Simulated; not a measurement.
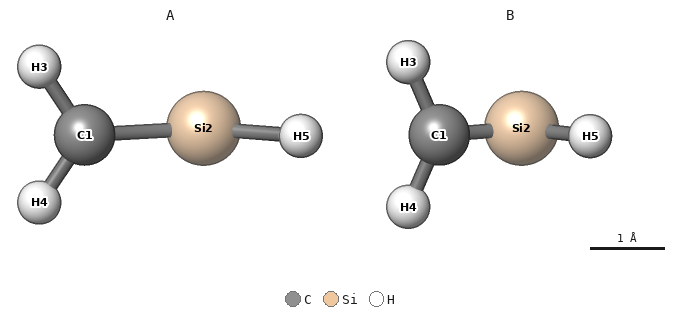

Two geometries of CH3Si (charge +1), drawn at one scale. One is the start of a relaxation, the other its converged end. Style: ball-and-stick. Shown face on.

Method: RKS PBE-D4/def2-SVP. (force threshold 0.03 eV/Å; at most 250 steps)

**Which of the two is the end point?**

Structure A is the relaxed one. The atom that moves furthest after the best rigid fit is H5 (0.69 Å). Largest moves by element: H 0.69 Å, Si 0.30 Å, C 0.20 Å. Some distances before and after: Si2–H3 1.923 → 2.486 Å, C1–Si2 1.289 → 1.735 Å, Si2–H5 1.208 → 1.504 Å, C1–H3 1.075 → 1.114 Å. Among the angles between lasting bonds that change: H3–C1–H4 133.7° → 113.0°, C1–Si2–H5 109.9° → 129.3°, Si2–C1–H3 108.5° → 120.0°. After 9 geometry steps the energy has fallen by 830.5 kJ/mol. Largest force component: 38 eV/Å at the start, 0.019 eV/Å at the end. The run took 4.9 s on 2 threads of Intel Xeon @ 2.60GHz, on a shared host.
